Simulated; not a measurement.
# Band structure of 1T-PbF₂ monolayer

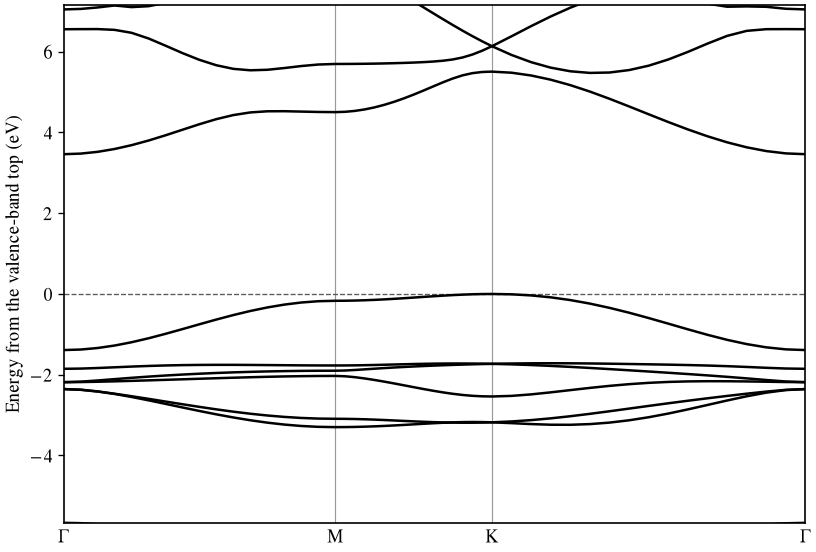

1T-PbF₂ monolayer, with a = 3.968 Å in the plane. The plot shows bands taken from a PBE calculation by the program (a plane-wave cutoff of 420 eV and 18 × 18 × 1 k-points). Zero is the top of the valence band.

On the lines shown, the highest filled state is at K, the lowest empty one at Γ. The gap between them is 3.46 eV and indirect; the smallest vertical gap is 4.67 eV, at M. The uppermost valence band stands alone and spans 1.4 eV. A gap of 0.3 eV parts them from the next set. PBE as a rule gives too small a gap, so the measured one is probably larger. Spin–orbit coupling is left out.

| point | highest filled (eV) | lowest empty (eV) | difference (eV) |
| --- | --- | --- | --- |
| Γ | −1.39 | 3.46 | 4.85 |
| M | −0.17 | 4.50 | 4.67 |
| K | 0.00 | 5.51 | 5.51 |

The run (SCF, bands and DOS, PBE-D3(BJ), PbF2, 3 atoms, k-mesh 18×18×1, cutoff 420 eV) took 15 s on 2 threads of Arm Neoverse V1, shared host.
